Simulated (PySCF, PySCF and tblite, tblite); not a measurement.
# C6H7BF2Se: a path driven as rotation about a bond, and NMR exchange, part 2 of 2

PySCF and tblite. Atoms count from 0. Earlier steps stand in the parts before.

## 6. Shieldings, start: PBE0/pcSseg-1

The job: settings as JSON, then the geometry in Å.

```
{"job": {"kind": "nmr", "xc": "PBE0", "basis": "pcSseg-1", "pop": false}, "charge": 0, "multiplicity": 1}
C      2.614107     1.292931    -0.181853
Se     1.875730    -0.040129    -1.394093
C      0.202025    -0.486771    -0.659635
C     -0.626222     0.121336     0.249426
B     -0.642318     1.485703     0.924340
F     -1.554530     1.766666     1.852103
F      0.138937     2.522556     0.647088
C     -1.787698    -0.819804     0.480370
C     -1.513715    -1.962934    -0.425637
C     -0.363410    -1.754071    -1.076703
H      2.230218     2.278613    -0.421724
H      2.355701     1.020234     0.837117
H      3.692357     1.266833    -0.318352
H     -1.835886    -1.130791     1.526712
H     -2.741481    -0.336922     0.256665
H     -2.164849    -2.813587    -0.510162
H      0.114035    -2.397832    -1.795570
```

The log of the run:

```text
coarse grid: 71496 points
cycle   1  E = -2857.8623783781  dE =  4.773e-01  |g| = 9.428e-01  |ddm| = 4.147e+00
cycle   2  E = -2857.8123870326  dE =  4.999e-02  |g| = 9.979e-01  |ddm| = 1.042e+00
cycle   3  E = -2857.9503096362  dE = -1.379e-01  |g| = 1.576e-01  |ddm| = 7.122e-01
cycle   4  E = -2857.9540198037  dE = -3.710e-03  |g| = 5.782e-02  |ddm| = 1.895e-01
cycle   5  E = -2857.9548218385  dE = -8.020e-04  |g| = 2.137e-02  |ddm| = 7.913e-02
cycle   6  E = -2857.9549264368  dE = -1.046e-04  |g| = 3.120e-03  |ddm| = 1.839e-02
cycle   7  E = -2857.9549283843  dE = -1.947e-06  |g| = 1.176e-03  |ddm| = 3.858e-03
final grid: 152344 points
cycle   8  E = -2857.9549275482  dE =  1.554e-07  |g| = 1.492e-03  |ddm| = 3.365e-03
cycle   9  E = -2857.9549269722  dE =  5.760e-07  |g| = 2.104e-03  |ddm| = 3.389e-03
cycle  10  E = -2857.9549280902  dE = -1.118e-06  |g| = 3.094e-04  |ddm| = 2.062e-03
cycle  11  E = -2857.9549281140  dE = -2.379e-08  |g| = 4.003e-05  |ddm| = 2.953e-04
cycle  12  E = -2857.9549281143  dE = -2.692e-10  |g| = 1.063e-05  |ddm| = 4.195e-05
converged SCF energy = -2857.9549281143

GIAO shielding tensors (ppm)
atom      isotropic    diamagn.    paramagn.     s11        s22        s33       span
  0 C      167.100     248.482     -81.382    150.702    166.852    183.747     33.046
  1 Se    1526.407    2996.251   -1469.843   1106.668   1443.155   2029.399    922.730
  2 C        4.918     257.253    -252.335   -102.628     -3.392    120.775    223.403
  3 C       58.782     253.891    -195.109    -22.403     42.058    156.692    179.096
  4 B       77.893     195.537    -117.644     64.605     79.060     90.015     25.411
  5 F      259.605     468.303    -208.697    111.897    305.678    361.242    249.345
  6 F      258.574     470.987    -212.413    136.220    277.666    361.837    225.617
  7 C      134.104     250.221    -116.116    124.011    130.835    147.467     23.456
  8 C       35.369     257.410    -222.041    -68.780     20.162    154.725    223.505
  9 C       42.911     251.169    -208.259    -53.745     53.101    129.375    183.120
 10 H       28.319      29.701      -1.382     23.318     25.911     35.726     12.409
 11 H       29.447      31.097      -1.650     25.168     27.364     35.808     10.641
 12 H       29.703      28.027       1.677     23.401     26.916     38.793     15.391
 13 H       28.166      29.347      -1.182     23.184     27.168     34.146     10.962
 14 H       28.214      29.027      -0.813     23.121     27.520     34.000     10.878
 15 H       24.601      30.301      -5.701     23.298     24.646     25.858      2.560
 16 H       24.950      31.460      -6.510     22.010     23.907     28.931      6.921
```

It took 40 s on 1 thread of Arm Neoverse V2, shared host; peak memory 1.1 GiB.

In short: HOMO -6.33 eV, LUMO -1.68 eV; dipole 1.80 D.

## 7. Shieldings, saddle of leg 1: PBE0/pcSseg-1

The job: settings as JSON, then the geometry in Å.

```
{"job": {"kind": "nmr", "xc": "PBE0", "basis": "pcSseg-1", "pop": false}, "charge": 0, "multiplicity": 1}
C      2.421599     1.355648    -0.120244
Se     2.107015    -0.341379    -1.019218
C      0.312807    -0.676197    -0.527393
C     -0.536376     0.051620     0.238905
B     -0.371121     1.401302     0.987654
F      0.013309     1.493602     2.249134
F     -0.683406     2.571843     0.458591
C     -1.847496    -0.701534     0.291552
C     -1.591279    -1.913311    -0.537107
C     -0.340134    -1.883945    -1.002605
H      1.735194     2.104551    -0.507141
H      2.295256     1.227700     0.951792
H      3.446013     1.646232    -0.338808
H     -2.112911    -0.960666     1.319033
H     -2.665085    -0.099323    -0.111172
H     -2.335973    -2.669049    -0.704535
H      0.152587    -2.607094    -1.628438
```

The log of the run:

```text
coarse grid: 71496 points
cycle   1  E = -2857.8507802834  dE =  4.895e-01  |g| = 9.442e-01  |ddm| = 4.151e+00
cycle   2  E = -2857.8013620860  dE =  4.942e-02  |g| = 1.004e+00  |ddm| = 1.010e+00
cycle   3  E = -2857.9413948393  dE = -1.400e-01  |g| = 1.536e-01  |ddm| = 6.578e-01
cycle   4  E = -2857.9449920783  dE = -3.597e-03  |g| = 3.345e-02  |ddm| = 1.355e-01
cycle   5  E = -2857.9451500757  dE = -1.580e-04  |g| = 1.610e-02  |ddm| = 4.641e-02
cycle   6  E = -2857.9452144984  dE = -6.442e-05  |g| = 3.972e-03  |ddm| = 1.755e-02
cycle   7  E = -2857.9452179443  dE = -3.446e-06  |g| = 1.109e-03  |ddm| = 4.028e-03
final grid: 152344 points
cycle   8  E = -2857.9451944599  dE =  2.458e-07  |g| = 1.597e-03  |ddm| = 3.512e-03
cycle   9  E = -2857.9451933939  dE =  1.066e-06  |g| = 2.616e-03  |ddm| = 3.891e-03
cycle  10  E = -2857.9451950732  dE = -1.679e-06  |g| = 3.736e-04  |ddm| = 2.534e-03
cycle  11  E = -2857.9451951093  dE = -3.606e-08  |g| = 3.730e-05  |ddm| = 3.750e-04
cycle  12  E = -2857.9451951094  dE = -1.792e-10  |g| = 6.544e-06  |ddm| = 3.163e-05
converged SCF energy = -2857.9451951094

GIAO shielding tensors (ppm)
atom      isotropic    diamagn.    paramagn.     s11        s22        s33       span
  0 C      172.708     251.492     -78.784    157.916    172.612    187.595     29.680
  1 Se    1560.783    2996.327   -1435.544   1124.589   1461.231   2096.530    971.941
  2 C       24.891     257.745    -232.854    -65.914     24.528    116.059    181.973
  3 C       57.987     260.774    -202.787    -28.864     45.174    157.650    186.514
  4 B       72.336     195.231    -122.896     44.564     82.864     89.579     45.016
  5 F      225.902     468.388    -242.486     45.394    265.448    366.864    321.471
  6 F      225.934     468.391    -242.457     45.444    265.472    366.886    321.443
  7 C      136.523     249.977    -113.454    126.160    132.253    151.156     24.996
  8 C       42.010     256.925    -214.915    -61.723     36.052    151.700    213.422
  9 C       46.365     250.907    -204.542    -52.896     57.439    134.553    187.450
 10 H       29.262      30.812      -1.550     24.524     26.568     36.693     12.169
 11 H       29.260      30.820      -1.560     24.500     26.588     36.692     12.192
 12 H       29.748      28.089       1.659     23.590     26.696     38.957     15.368
 13 H       28.400      29.056      -0.656     23.210     27.348     34.641     11.431
 14 H       28.399      29.058      -0.659     23.209     27.349     34.640     11.430
 15 H       24.810      30.260      -5.450     23.385     25.418     25.628      2.243
 16 H       25.149      31.286      -6.137     22.292     24.665     28.488      6.196
```

Wall time 50 s (1 thread of Arm Neoverse V2, shared host); peak memory 1.2 GiB.

Key values: HOMO -6.09 eV, LUMO -0.96 eV; dipole 1.00 D.

Orbitals, density, ELF and potential are computed afterwards from the orbital file.

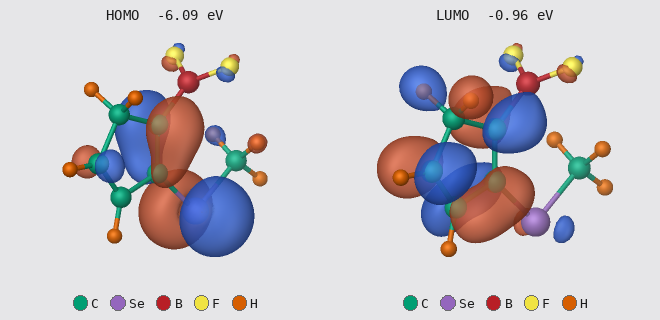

Frontier orbitals at PBE0/pcSseg-1; each surface holds 70 % of the orbital's density, blue and red mark the sign.

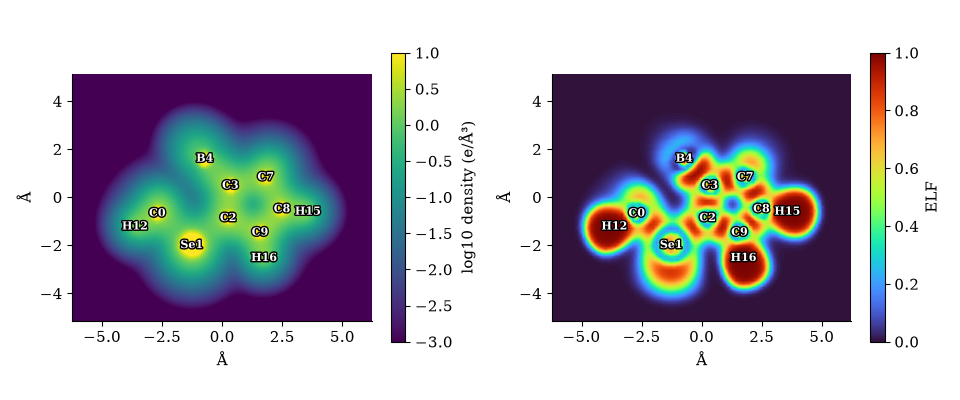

Density (left) and ELF (right) in a plane through or near 11 of the atoms.

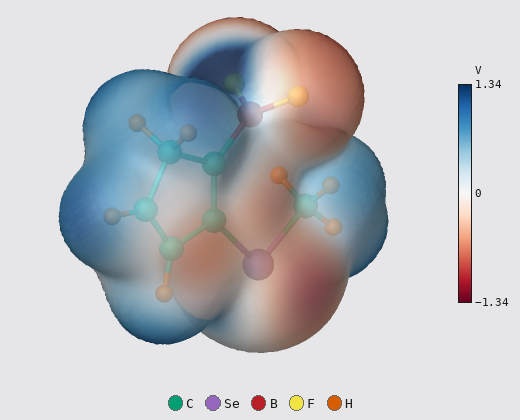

The potential that a unit positive charge feels on the 0.002 e/bohr³ surface, from -0.78 V near Se1 to 1.34 V near B4.

## 8. The path in numbers

The job: settings as JSON, then the geometry in Å.

```
{"job": {"smiles": "C[Se]C1=C(B(F)F)CC=C1", "charge": 0, "mult": 1, "motion": "rotation", "what": "aryl or vinyl borane", "atoms": [4, 3], "drives": [{"terms": [["t", [5, 4, 3, 2], 0.25], ["t", [5, 4, 3, 7], 0.25], ["t", [6, 4, 3, 2], 0.25], ["t", [6, 4, 3, 7], 0.25]], "by": 180, "n": 12}], "study": "path", "level": {"kind": "nmr", "xc": "PBE0", "basis": "pcSseg-1"}, "fields": [360, 500, 900], "first": 3, "seed": 684, "kind": "path"}, "charge": 0, "multiplicity": 1}
C      2.614107     1.292931    -0.181853
Se     1.875730    -0.040129    -1.394093
C      0.202025    -0.486771    -0.659635
C     -0.626222     0.121336     0.249426
B     -0.642318     1.485703     0.924340
F     -1.554530     1.766666     1.852103
F      0.138937     2.522556     0.647088
C     -1.787698    -0.819804     0.480370
C     -1.513715    -1.962934    -0.425637
C     -0.363410    -1.754071    -1.076703
H      2.230218     2.278613    -0.421724
H      2.355701     1.020234     0.837117
H      3.692357     1.266833    -0.318352
H     -1.835886    -1.130791     1.526712
H     -2.741481    -0.336922     0.256665
H     -2.164849    -2.813587    -0.510162
H      0.114035    -2.397832    -1.795570
```

The log of the run:

```text
stationary points (kcal/mol above the start)
  n  kind          group   xTB      DFT    lowest mode
  0  minimum      C1       0.00     0.00      25.7
  1  saddle       Cs       4.48     5.94     -73.8
  2  minimum      C1       0.00     0.00      25.0

GFN2-xTB energies: T/K, barrier G, reaction G (kcal/mol), k forward, k back (1/s)
 150.00     4.42    -0.00   1.14e+06   1.14e+06
 200.00     4.51    -0.00   4.91e+07    4.9e+07
 250.00     4.62    -0.00    4.8e+08   4.78e+08
 298.15     4.73    -0.00   2.12e+09   2.11e+09
 350.00     4.86    -0.00   6.72e+09   6.68e+09
 400.00     5.00    -0.00   1.55e+10   1.54e+10
 500.00     5.29    -0.01   5.06e+10   5.03e+10

PBE0/pcSseg-1 + D3(BJ) energies: T/K, barrier G, reaction G (kcal/mol), k forward, k back (1/s)
 150.00     5.87    -0.00   8.66e+03   8.65e+03
 200.00     5.97    -0.00   1.26e+06   1.26e+06
 250.00     6.07    -0.00   2.56e+07   2.55e+07
 298.15     6.19    -0.00   1.82e+08   1.81e+08
 350.00     6.32    -0.00   8.28e+08   8.23e+08
 400.00     6.45    -0.01   2.48e+09   2.47e+09
 500.00     6.75    -0.01   1.17e+10   1.16e+10
```

Barriers by level (kcal/mol; entropies in cal/(mol K)). Zero-point and thermal terms come from xTB in every row. ΔG‡ leaves symmetry out; the rate counts one path; effective ΔG‡, where given, is the barrier that would give that rate by Eyring's equation alone:

```tsv
level	ΔE‡	with zero-point	ΔH‡	ΔS‡	ΔG‡ (298 K)	ΔE of reaction	k at 298 K (1/s)	effective ΔG‡
GFN2-xTB	4.48	4.25	3.81	-3.1	4.73	0.00	2.1e+09	4.73
PBE0/pcSseg-1 + D3(BJ)	5.94	5.70	5.27	-3.1	6.19	0.00	1.8e+08	6.19
```

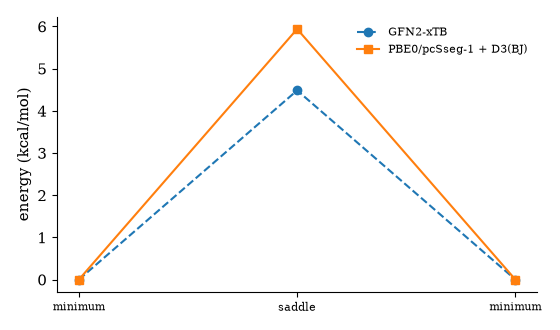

The xTB stationary points, at both levels.

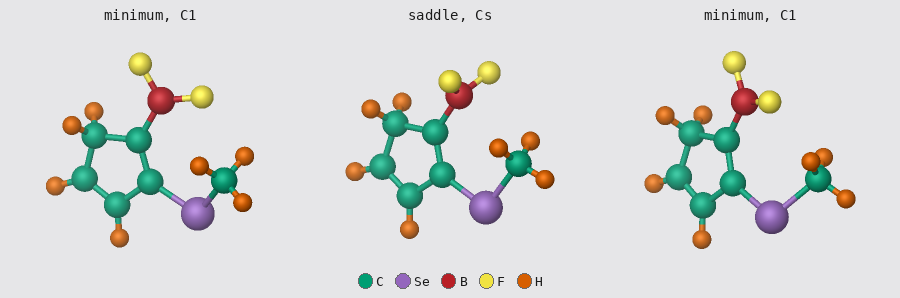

The stationary points in order.

Sites that the driver pairs across this motion, and where their lines would merge (no couplings; faster rotations or exchange between molecules can average them sooner):

```tsv
nucleus	sites: shielding (ppm)	proton frequency (MHz)	spread (Hz)	coalescence (K)	lines at 298 K
¹⁹F	F5: 259.6; F6: 258.6	360	350	134	1
¹⁹F	F5: 259.6; F6: 258.6	500	485	136	1
¹⁹F	F5: 259.6; F6: 258.6	900	874	140	1
¹H	H13: 28.17; H14: 28.21	360	17	118	1
¹H	H13: 28.17; H14: 28.21	500	24	119	1
¹H	H13: 28.17; H14: 28.21	900	43	122	1
```

## 9. Outcome

What follows sums up all 2 parts.

| quantity | value |
| --- | --- |
| barrier (PBE0/pcSseg-1 + D3(BJ)) | ΔE‡ 5.9, ΔG‡(298 K) 6.2 kcal/mol |
| barrier (GFN2-xTB) | ΔE‡ 4.5 kcal/mol |
| rate at 298 K | 1.8e+08 s⁻¹ |
| end of the path | the start, renumbered or mirrored |
| coalescence of ¹⁹F F5 | 140 K at 900 MHz |

**Reading.** The barrier is 5.9 kcal/mol at the DFT level (xTB: 4.5); with thermal terms and the count of paths the DFT value gives a rate of 1.8e+08 s⁻¹ at 298 K. An error of 1.4 kcal/mol changes that rate tenfold. The ¹⁹F lines of F5 and its partners, 874 Hz apart at 900 MHz, merge at 140 K, so by this path alone the exchange at 298 K is fast for them; other paths were not followed.
